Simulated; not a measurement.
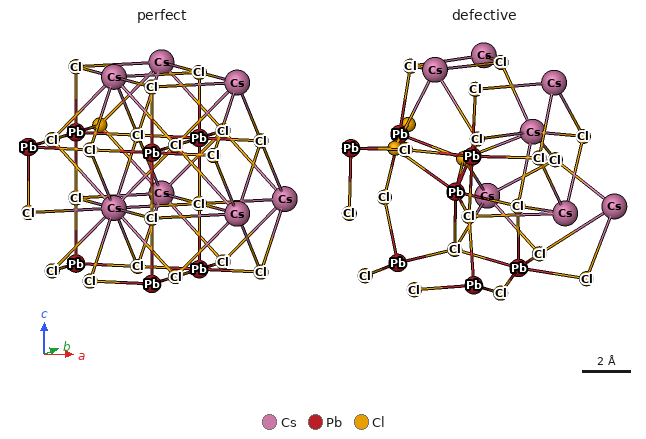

Left: perfect CsPbCl3. Right: the same region with a pair of point defects, after relaxing the atoms in a supercell of 40 sites. A ball-and-stick model of the atoms within 6.2 Å of one point, seen slightly off an axis.

All numbers below come from DFT, PBEsol, PAW, plane waves. (plane-wave cutoff 420 eV; k-point mesh 1 × 1 × 1; mesh shifted by (0.25, 0.25, 0.25); no spin polarisation) Fermi-Dirac smearing of 0.01 eV. The axes drawn are those of the host's conventional cell.

What kind of defect was made?

A lead atom is replaced by caesium and a caesium atom is replaced by lead, the two sites 4.9 Å apart.

The charge state of the cell is 0.

How does the lattice respond?

In the host the Pb atom has 6 Cl at 2.81 Å; the Cs atom ends with 6 Cl at 3.24 to 3.37 Å. In the host the Cs atom has 12 Cl at 3.97 Å; the Pb atom ends with 6 Cl at 2.73 to 3.20 Å. Of the host's atoms, a chlorine atom moves furthest from its site, by 1.36 Å. The Cs atom itself moves 0.53 Å from where it was put. The Pb atom itself moves 1.09 Å from where it was put.

Run time: the PBEsol relaxation behind this (40 atoms in its input) took 4.7 min of wall time on 7 threads of Arm Neoverse V2. The command was `dft run in.yaml --threads 7 --pin off --max-ram 13300MiB --runs-dir r --events-out ev --progress --plain`. The machine was shared, and the program was a development build.
